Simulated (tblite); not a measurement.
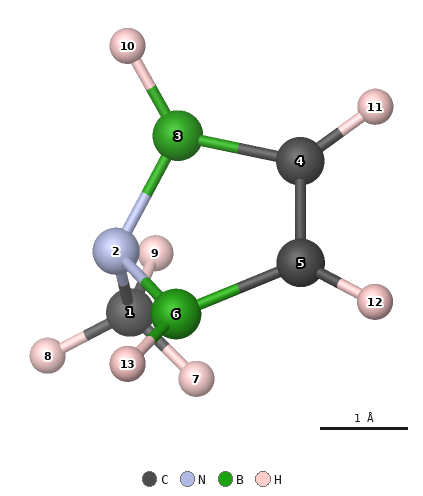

The input geometry (ball-and-stick view, seen at a tilt; atoms are numbered from 1 in the order of the input).

## Geometry relaxation, with input and output: C₃H₇B₂N (part 1 of 2)

C₃H₇B₂N, SMILES CN1BC=CB1, computed with GFN2-xTB geometry optimisation, gas phase (tblite 0.8.0).

## Input
```
{"job": {"kind": "relax", "xc": "GFN2-xTB", "basis": "xTB"}, "charge": 0, "multiplicity": 1}
C     -1.701400     0.113700    -0.328200
N     -0.674000     0.288800     0.659200
B      0.422600     1.259100     0.241100
C      1.486500     0.403500    -0.490700
C      1.349800    -0.896800    -0.143900
B      0.134700    -0.996000     0.842300
H     -1.555800    -0.796400    -0.910600
H     -2.696000     0.039900     0.175600
H     -1.706200     0.956800    -1.021900
H      0.627100     2.290700     0.818200
H      2.250100     0.765400    -1.166400
H      1.963000    -1.716000    -0.507600
H      0.095100    -1.712200     1.815300
```

The first line tells a small driver script what to run in tblite; the rest is the geometry in Å.

Command:
```bash
OMP_NUM_THREADS=1 python <driver script> task.json out
```

## Output
```
step      E/eV     max force
  0    -416.78393    1.878
  1    -416.91374    1.131
  2    -417.00183    0.787
  3    -417.05051    0.776
  4    -417.07855    0.389
  5    -417.08992    0.325
  6    -417.10921    0.603
  7    -417.14499    1.040
  8    -417.20141    1.379
  9    -417.26910    1.389
 10    -417.35156    1.137
 11    -417.45850    1.211
 12    -417.56710    1.472
 13    -417.71271    1.470
 14    -417.86175    1.155
 15    -417.96510    1.812
 16    -418.08874    2.184
 17    -418.22167    1.018
 18    -418.31833    0.689
 19    -418.37244    0.486
 20    -418.40199    0.592
 21    -418.43108    0.536
 22    -418.46863    0.488
 23    -418.50562    0.385
 24    -418.52022    0.315
 25    -418.52985    0.286
 26    -418.54045    0.298
 27    -418.55242    0.293
 28    -418.56249    0.239
 29    -418.56987    0.285
 30    -418.57824    0.376
 31    -418.59298    0.424
 32    -418.61337    0.436
 33    -418.62814    0.427
 34    -418.64349    0.359
 35    -418.64983    0.250
 36    -418.65406    0.194
 37    -418.65668    0.147
 38    -418.65857    0.168
 39    -418.65998    0.125
 40    -418.66100    0.077
 41    -418.66160    0.059
 42    -418.66189    0.045
 43    -418.66207    0.041
 44    -418.66226    0.031
 45    -418.66234    0.020
 46    -418.66239    0.021
 47    -418.66243    0.025
 48    -418.66249    0.023
 49    -418.66254    0.015
 50    -418.66258    0.014
 51    -418.66260    0.012
 52    -418.66262    0.012
 53    -418.66265    0.014
 54    -418.66267    0.011
 55    -418.66269    0.009
```

## Trajectory as extended XYZ (Å, eV, eV/Å), 37 of the 56 frames kept, from step=0 to step=55
```
13
Properties=species:S:1:pos:R:3:forces:R:3 step=0 energy=-416.78393
C    -1.7014    0.1137   -0.3282   -1.4080   0.1150   0.0610
N    -0.6740    0.2888    0.6592    1.8410  -0.3150   0.2000
B     0.4226    1.2591    0.2411   -0.2070  -0.8430   1.3500
C     1.4865    0.4035   -0.4907    0.3380  -0.1200  -0.3700
C     1.3498   -0.8968   -0.1439   -0.4710  -0.0340  -0.0620
B     0.1347   -0.9960    0.8423    0.3060   1.0390   0.7150
H    -1.5558   -0.7964   -0.9106   -0.1010  -0.0880  -0.2280
H    -2.6960    0.0399    0.1756    0.3870   0.0660  -0.3650
H    -1.7062    0.9568   -1.0219   -0.2690  -0.0250   0.0320
H     0.6271    2.2907    0.8182   -0.4290  -0.4340  -0.6480
H     2.2501    0.7654   -1.1664    0.2100  -0.0780   0.0620
H     1.9630   -1.7160   -0.5076    0.1490   0.2760   0.0970
H     0.0951   -1.7122    1.8153   -0.3460   0.4400  -0.8460
13
Properties=species:S:1:pos:R:3:forces:R:3 step=2 energy=-417.00183
C    -1.7309    0.1165   -0.3216    0.5600  -0.0170   0.1020
N    -0.6291    0.2751    0.6576   -0.7270  -0.1380  -0.2670
B     0.4245    1.2242    0.2891    0.5510  -0.4100   0.2370
C     1.4951    0.3972   -0.4999    0.0940   0.0690   0.0120
C     1.3367   -0.8967   -0.1487    0.1550  -0.0810  -0.0860
B     0.1521   -0.9568    0.8677    0.5160   0.2830   0.0660
H    -1.5619   -0.7955   -0.9166   -0.1880   0.1990   0.0570
H    -2.6900    0.0424    0.1675   -0.3340   0.0230   0.2070
H    -1.7182    0.9562   -1.0193   -0.2140  -0.0010   0.1550
H     0.6082    2.2746    0.7925   -0.3590  -0.1140  -0.3070
H     2.2616    0.7628   -1.1658    0.2000  -0.0640   0.0140
H     1.9683   -1.7044   -0.5029    0.0720   0.1220   0.0800
H     0.0793   -1.6953    1.7826   -0.3270   0.1270  -0.2690
13
Properties=species:S:1:pos:R:3:forces:R:3 step=3 energy=-417.05051
C    -1.7302    0.1172   -0.3173    0.3380  -0.0310   0.0760
N    -0.6280    0.2674    0.6517   -0.7550   0.0190  -0.1790
B     0.4365    1.2033    0.3112    0.4730  -0.1830  -0.1010
C     1.5003    0.3966   -0.5030    0.0800  -0.0420   0.1350
C     1.3353   -0.8985   -0.1521    0.3090   0.1230  -0.0530
B     0.1691   -0.9370    0.8781    0.3670   0.0070  -0.1500
H    -1.5680   -0.7911   -0.9176   -0.1670   0.1530   0.0540
H    -2.6947    0.0438    0.1689   -0.2350   0.0160   0.2060
H    -1.7269    0.9560   -1.0151   -0.1600   0.0450   0.1580
H     0.5940    2.2666    0.7770   -0.2880   0.0110  -0.1530
H     2.2697    0.7605   -1.1652    0.1810  -0.0420  -0.0020
H     1.9717   -1.6977   -0.4996    0.1330  -0.0520   0.0160
H     0.0669   -1.6866    1.7654   -0.2770  -0.0240  -0.0060
13
Properties=species:S:1:pos:R:3:forces:R:3 step=5 energy=-417.08992
C    -1.7305    0.1175   -0.3113   -0.2420   0.0300   0.0050
N    -0.6406    0.2620    0.6425    0.1880   0.0330  -0.0260
B     0.4597    1.1778    0.3283   -0.0750   0.1010  -0.2010
C     1.5128    0.3968   -0.5028    0.1920  -0.0970   0.1040
C     1.3475   -0.8979   -0.1556    0.2880   0.1330   0.0690
B     0.1944   -0.9182    0.8819   -0.1010  -0.1530  -0.1470
H    -1.5807   -0.7829   -0.9180   -0.1350   0.0170  -0.0210
H    -2.7043    0.0458    0.1765   -0.0370   0.0010   0.1270
H    -1.7419    0.9586   -1.0047   -0.1200   0.0990   0.1180
H     0.5687    2.2595    0.7562   -0.1730   0.0480  -0.0440
H     2.2845    0.7565   -1.1639    0.1640   0.0120  -0.0120
H     1.9819   -1.6952   -0.4965    0.2060  -0.1770  -0.0430
H     0.0439   -1.6799    1.7497   -0.1540  -0.0460   0.0700
13
Properties=species:S:1:pos:R:3:forces:R:3 step=6 energy=-417.10921
C    -1.7372    0.1185   -0.3084   -0.3600   0.0710   0.0700
N    -0.6438    0.2611    0.6367    0.5910  -0.0780  -0.0890
B     0.4698    1.1688    0.3282   -0.3220   0.2290  -0.1690
C     1.5270    0.3968   -0.4997    0.2390  -0.0590   0.0490
C     1.3657   -0.8960   -0.1547    0.1670  -0.0390   0.1630
B     0.2039   -0.9150    0.8774   -0.2720  -0.2040  -0.0520
H    -1.5921   -0.7777   -0.9186   -0.1320  -0.0280  -0.0500
H    -2.7114    0.0468    0.1857    0.0410  -0.0070   0.0970
H    -1.7537    0.9635   -0.9947   -0.1220   0.1260   0.0770
H     0.5496    2.2582    0.7445   -0.1110   0.0350  -0.0390
H     2.2972    0.7545   -1.1632    0.1690   0.0510  -0.0090
H     1.9941   -1.7001   -0.4964    0.1870  -0.1140  -0.0200
H     0.0265   -1.6789    1.7454   -0.0750   0.0170  -0.0280
13
Properties=species:S:1:pos:R:3:forces:R:3 step=8 energy=-417.20141
C    -1.7851    0.1294   -0.2849   -0.1640   0.1580   0.2590
N    -0.6260    0.2477    0.5913    1.1110  -0.5200  -0.6300
B     0.4956    1.1495    0.3028   -0.6470   0.4380  -0.1580
C     1.6162    0.3969   -0.4779    0.0240  -0.3210   0.1720
C     1.4706   -0.8982   -0.1330   -0.4340  -0.1110   0.3180
B     0.2281   -0.9243    0.8462   -0.4160  -0.2920   0.1790
H    -1.6613   -0.7514   -0.9230   -0.1930   0.0430  -0.0050
H    -2.7460    0.0506    0.2441    0.2680  -0.0240   0.1150
H    -1.8227    0.9987   -0.9386   -0.1440   0.0950   0.0350
H     0.4482    2.2578    0.6859    0.1180  -0.0050  -0.1320
H     2.3735    0.7494   -1.1591    0.1690   0.1510   0.0870
H     2.0678   -1.7310   -0.4953    0.0810   0.2450   0.1790
H    -0.0632   -1.6745    1.7238    0.2240   0.1430  -0.4170
13
Properties=species:S:1:pos:R:3:forces:R:3 step=9 energy=-417.26910
C    -1.8212    0.1405   -0.2623    0.1840   0.1420   0.2580
N    -0.5963    0.2284    0.5424    0.7970  -0.6310  -0.9460
B     0.5027    1.1475    0.2733   -0.4780   0.3480  -0.2010
C     1.6842    0.3923   -0.4562   -0.2100  -0.3180   0.2410
C     1.5439   -0.9033   -0.1093   -0.7360  -0.1060   0.2770
B     0.2367   -0.9423    0.8222   -0.2560  -0.2540   0.2050
H    -1.7181   -0.7298   -0.9253   -0.2520   0.1710   0.0890
H    -2.7675    0.0529    0.2928    0.4060  -0.0240   0.1890
H    -1.8774    1.0275   -0.8945   -0.1280   0.0180   0.0850
H     0.3750    2.2596    0.6409    0.2430  -0.0470  -0.2440
H     2.4339    0.7485   -1.1535    0.0580   0.1070   0.2730
H     2.1252   -1.7504   -0.4908   -0.0080   0.4850   0.3480
H    -0.1256   -1.6708    1.7026    0.3800   0.1090  -0.5740
13
Properties=species:S:1:pos:R:3:forces:R:3 step=11 energy=-417.45850
C    -1.8616    0.1636   -0.2185    0.6850  -0.0740  -0.1000
N    -0.5197    0.1701    0.4139   -0.8910  -0.0330  -0.8200
B     0.4900    1.1645    0.2059    0.4580  -0.4670  -0.2960
C     1.7714    0.3738   -0.4094   -0.4950   0.1810   0.1140
C     1.6144   -0.9173   -0.0578   -0.4530  -0.0160  -0.0260
B     0.2352   -0.9893    0.7887    0.4700   0.1320  -0.3190
H    -1.8192   -0.6862   -0.9219   -0.3170   0.2800   0.1550
H    -2.7720    0.0545    0.3808    0.4870  -0.0070   0.4540
H    -1.9645    1.0717   -0.8210   -0.0050  -0.0650   0.2190
H     0.2827    2.2633    0.5614    0.2140   0.0390  -0.3600
H     2.5226    0.7507   -1.1228   -0.2470  -0.1950   0.6910
H     2.2106   -1.7525   -0.4618   -0.1320   0.5350   0.5500
H    -0.1944   -1.6664    1.6450    0.2260  -0.3110  -0.2630
13
Properties=species:S:1:pos:R:3:forces:R:3 step=12 energy=-417.56710
C    -1.8655    0.1725   -0.2018    0.5590  -0.1520  -0.3060
N    -0.4920    0.1398    0.3395   -1.3690   0.3220  -0.4330
B     0.4869    1.1615    0.1783    0.6440  -0.5270  -0.2950
C     1.7895    0.3653   -0.3887   -0.4530   0.4050   0.0350
C     1.6177   -0.9226   -0.0366    0.0750   0.0720  -0.1740
B     0.2418   -1.0022    0.7751    0.4350   0.2740  -0.5670
H    -1.8655   -0.6636   -0.9176   -0.3340   0.1750   0.0530
H    -2.7552    0.0548    0.4230    0.4920  -0.0040   0.5680
H    -1.9978    1.0865   -0.7894    0.0660  -0.0300   0.2360
H     0.2567    2.2634    0.5199    0.1920  -0.0650  -0.3790
H     2.5503    0.7485   -1.0930   -0.2900  -0.2900   0.7390
H     2.2387   -1.7347   -0.4346   -0.1050   0.3080   0.5250
H    -0.2100   -1.6687    1.6081    0.0880  -0.4870  -0.0020
13
Properties=species:S:1:pos:R:3:forces:R:3 step=14 energy=-417.86175
C    -1.8695    0.1900   -0.1753   -0.5170  -0.1450  -0.3750
N    -0.4633    0.0747    0.1200   -0.6030   0.5820   0.7950
B     0.4948    1.1347    0.0873   -0.0160  -0.3680  -0.1260
C     1.8186    0.3608   -0.3286   -0.0880   0.4420  -0.1050
C     1.6410   -0.9252    0.0147    0.6640   0.4000  -0.2040
B     0.2591   -1.0228    0.7066   -0.6120   0.4370  -0.6140
H    -2.0186   -0.5976   -0.9098   -0.4550  -0.1880  -0.2640
H    -2.6689    0.0551    0.5745    0.7510  -0.0050   0.3800
H    -2.0867    1.1300   -0.6876    0.1790   0.0920   0.1630
H     0.1985    2.2498    0.3783    0.2630  -0.3950  -0.3630
H     2.6177    0.7288   -0.9689    0.0650  -0.0850   0.3960
H     2.3192   -1.6778   -0.3295    0.3180  -0.4390   0.2730
H    -0.2464   -1.6999    1.5004    0.0500  -0.3270   0.0450
13
Properties=species:S:1:pos:R:3:forces:R:3 step=15 energy=-417.96510
C    -1.9023    0.2059   -0.1516   -0.3750  -0.3350  -0.3570
N    -0.4441    0.0278   -0.0596   -0.9980   0.6120   1.3830
B     0.5050    1.1039   -0.0068   -0.4630   0.0160  -0.0820
C     1.8754    0.3668   -0.2712   -0.2750   0.3910  -0.2180
C     1.7163   -0.9194    0.0630   -0.3090   0.2760   0.0510
B     0.2599   -1.0395    0.6228   -0.6930   0.1460  -0.5100
H    -2.1830   -0.5378   -0.9109   -0.3570   0.0490   0.1870
H    -2.5928    0.0562    0.7311    1.2490  -0.0390  -0.4270
H    -2.1816    1.1821   -0.5784    0.4370  -0.1620   0.2470
H     0.1207    2.2299    0.2331    0.5440  -0.7800  -0.3510
H     2.7055    0.7109   -0.8575    0.4270   0.2710   0.1500
H     2.4229   -1.6555   -0.2368    0.4600  -0.5610   0.2790
H    -0.3063   -1.7311    1.4052    0.3550   0.1160  -0.3530
13
Properties=species:S:1:pos:R:3:forces:R:3 step=17 energy=-418.22167
C    -1.9065    0.1976   -0.1692   -0.7700   0.0880   0.2380
N    -0.4875    0.0397   -0.0884    0.2620   0.0590   0.9820
B     0.4776    1.0963   -0.0618   -0.4970  -0.1430   0.0230
C     1.8379    0.3869   -0.2610    0.1880  -0.2630  -0.2420
C     1.6933   -0.9021    0.0701   -0.2220  -0.0300  -0.1140
B     0.2155   -1.0389    0.5606   -0.2710  -0.0870  -0.1650
H    -2.2483   -0.5257   -0.9086   -0.3630  -0.1430   0.0550
H    -2.4757    0.0522    0.7821    0.5290  -0.0880  -0.4840
H    -2.1702    1.1870   -0.5470    0.0980   0.0680   0.0580
H     0.1730    2.2026    0.1794    0.0920  -0.0270  -0.2300
H     2.7077    0.7093   -0.7757    0.7320   0.5820  -0.0720
H     2.4411   -1.6379   -0.1647    0.1780  -0.2180   0.3540
H    -0.2623   -1.7666    1.3666    0.0430   0.2000  -0.4050
13
Properties=species:S:1:pos:R:3:forces:R:3 step=18 energy=-418.31833
C    -1.9356    0.2003   -0.1588    0.2150   0.0380  -0.1680
N    -0.4929    0.0371   -0.0918   -0.4230   0.0380   0.5420
B     0.4664    1.0830   -0.0830    0.0370   0.0520  -0.0440
C     1.8577    0.3857   -0.2575    0.0340  -0.0530  -0.3690
C     1.7068   -0.9013    0.0757   -0.1940  -0.2050  -0.2080
B     0.2076   -1.0423    0.5310    0.0210  -0.3060   0.0380
H    -2.2987   -0.5146   -0.9054   -0.2030   0.0020   0.2500
H    -2.4375    0.0501    0.8018    0.0750  -0.1680  -0.0890
H    -2.1859    1.1994   -0.5184    0.0650   0.0310   0.0580
H     0.1603    2.1921    0.1371    0.0920   0.0190  -0.2060
H     2.7504    0.7222   -0.7505    0.3060   0.4270   0.1600
H     2.4716   -1.6425   -0.1313   -0.0710  -0.0080   0.4130
H    -0.2745   -1.7688    1.3334    0.0450   0.1340  -0.3770
13
Properties=species:S:1:pos:R:3:forces:R:3 step=20 energy=-418.40199
C    -1.9617    0.2034   -0.1549    0.5860   0.0580  -0.0580
N    -0.5183    0.0347   -0.0896   -0.0750  -0.0070  -0.1500
B     0.4515    1.0640   -0.1207    0.3800   0.1090  -0.1720
C     1.8712    0.3823   -0.2701   -0.1270   0.0090  -0.2910
C     1.7052   -0.9032    0.0701    0.0580  -0.1050  -0.2620
B     0.1939   -1.0551    0.4844    0.2270  -0.1710  -0.0330
H    -2.3820   -0.4975   -0.8879    0.0310   0.0660   0.2980
H    -2.3613    0.0386    0.8343   -0.5190  -0.1770   0.2050
H    -2.1992    1.2165   -0.4758   -0.0180   0.0250   0.0170
H     0.1639    2.1774    0.0615    0.0150   0.1950  -0.1390
H     2.8061    0.7541   -0.6851   -0.1870   0.1680   0.2920
H     2.5022   -1.6362   -0.0496   -0.2300   0.0500   0.3330
H    -0.2758   -1.7787    1.2656   -0.1420  -0.2210  -0.0390
13
Properties=species:S:1:pos:R:3:forces:R:3 step=21 energy=-418.43108
C    -1.9639    0.2076   -0.1509    0.2250  -0.0430   0.3840
N    -0.5239    0.0257   -0.1194    0.1370   0.0430  -0.2220
B     0.4519    1.0541   -0.1539    0.2110   0.1660  -0.2050
C     1.8741    0.3802   -0.2742    0.0670   0.0820  -0.2570
C     1.7057   -0.9042    0.0684    0.1680  -0.0970  -0.2050
B     0.1912   -1.0662    0.4529    0.1560  -0.0410  -0.1380
H    -2.4382   -0.4806   -0.8727    0.2270   0.1510   0.4130
H    -2.3217    0.0296    0.8712   -0.4400  -0.0720  -0.2980
H    -2.2149    1.2299   -0.4439    0.0650  -0.0910   0.0480
H     0.1623    2.1730    0.0064    0.0280   0.1310  -0.1230
H     2.8333    0.7694   -0.6311   -0.3960   0.0590   0.2780
H     2.5204   -1.6245    0.0093   -0.2500   0.0240   0.2530
H    -0.2807   -1.7935    1.2202   -0.1970  -0.3130   0.0700
13
Properties=species:S:1:pos:R:3:forces:R:3 step=23 energy=-418.50562
C    -1.9443    0.2129   -0.1283   -0.2970   0.0240   0.2440
N    -0.5134    0.0225   -0.1398    0.1930   0.0880  -0.0390
B     0.4631    1.0593   -0.2028   -0.2170   0.0260  -0.1570
C     1.8695    0.3739   -0.3086    0.1200   0.0690   0.0730
C     1.7006   -0.9094    0.0419    0.1420   0.0940   0.0270
B     0.1945   -1.0896    0.4160   -0.1930   0.1340  -0.1350
H    -2.4703   -0.4608   -0.8218    0.3390   0.0120   0.1120
H    -2.3201    0.0085    0.8809   -0.1980   0.0780  -0.0900
H    -2.2158    1.2351   -0.4164    0.1650  -0.1350   0.1410
H     0.1756    2.1873   -0.0513    0.0730  -0.0620  -0.1470
H     2.8344    0.8061   -0.5590   -0.1470  -0.0320   0.0240
H     2.5127   -1.6157    0.0944    0.0830  -0.1440   0.0460
H    -0.2908   -1.8295    1.1771   -0.0630  -0.1530  -0.0990
13
Properties=species:S:1:pos:R:3:forces:R:3 step=24 energy=-418.52022
C    -1.9438    0.2153   -0.1166   -0.2030   0.0160   0.1450
N    -0.5098    0.0232   -0.1509   -0.0070   0.0450   0.0550
B     0.4620    1.0626   -0.2285   -0.1340  -0.0960  -0.0980
C     1.8718    0.3743   -0.3158    0.0100   0.0220   0.1500
C     1.7049   -0.9095    0.0362    0.0250   0.0600   0.1050
B     0.1899   -1.0985    0.3964   -0.0770   0.1460  -0.0840
H    -2.4800   -0.4522   -0.8027    0.3090  -0.0610  -0.0060
H    -2.3199    0.0031    0.8879   -0.1210   0.1000   0.0200
H    -2.2152    1.2361   -0.4005    0.1430  -0.0590   0.1420
H     0.1798    2.1906   -0.0765    0.0550  -0.0470  -0.1640
H     2.8360    0.8177   -0.5318   -0.0420  -0.0190  -0.0440
H     2.5161   -1.6167    0.1259    0.0540  -0.0540  -0.0120
H    -0.2961   -1.8456    1.1592   -0.0120  -0.0530  -0.2100
13
Properties=species:S:1:pos:R:3:forces:R:3 step=26 energy=-418.54045
C    -1.9515    0.2184   -0.0946    0.1680  -0.0240  -0.0500
N    -0.5123    0.0250   -0.1649   -0.2150  -0.0180   0.1660
B     0.4569    1.0584   -0.2662    0.0450  -0.0060  -0.0060
C     1.8761    0.3765   -0.3152   -0.1080  -0.0390   0.1420
C     1.7131   -0.9076    0.0369   -0.1090  -0.0330   0.1650
B     0.1837   -1.1009    0.3663    0.0810  -0.0830   0.0780
H    -2.4812   -0.4439   -0.7803    0.1340  -0.1390  -0.1200
H    -2.3226    0.0019    0.9048   -0.0560   0.0530   0.1760
H    -2.2100    1.2377   -0.3683    0.0210   0.1300   0.0780
H     0.1854    2.1892   -0.1260    0.0200  -0.0130  -0.1750
H     2.8392    0.8307   -0.4957    0.0480   0.0190  -0.0890
H     2.5244   -1.6168    0.1685   -0.0610   0.1020  -0.0740
H    -0.3056   -1.8682    1.1168    0.0330   0.0520  -0.2920
13
Properties=species:S:1:pos:R:3:forces:R:3 step=28 energy=-418.56249
C    -1.9559    0.2195   -0.0722    0.2110  -0.0010  -0.1120
N    -0.5213    0.0270   -0.1617    0.0830  -0.0020   0.2160
B     0.4512    1.0511   -0.2952    0.1050   0.0950   0.0910
C     1.8759    0.3773   -0.3025   -0.0940  -0.0250   0.0270
C     1.7144   -0.9062    0.0506   -0.1010   0.0430   0.0830
B     0.1826   -1.1001    0.3470    0.0490  -0.1820   0.0910
H    -2.4591   -0.4486   -0.7692   -0.0840  -0.0650  -0.0920
H    -2.3358    0.0084    0.9273    0.0440  -0.0230   0.0990
H    -2.1991    1.2448   -0.3325   -0.0920   0.1240  -0.0150
H     0.1927    2.1846   -0.1872   -0.0360   0.0820  -0.1690
H     2.8383    0.8400   -0.4736    0.0210  -0.0070  -0.0670
H     2.5261   -1.6102    0.1976   -0.0450   0.0790  -0.0600
H    -0.3143   -1.8872    1.0537   -0.0620  -0.1180  -0.0950
```

The GFN2-xTB geometry optimisation behind this (13 atoms in its input) took 0.36 s on one thread of Arm Neoverse N1, with a peak memory of 0.18 GiB. The host was shared with other jobs.
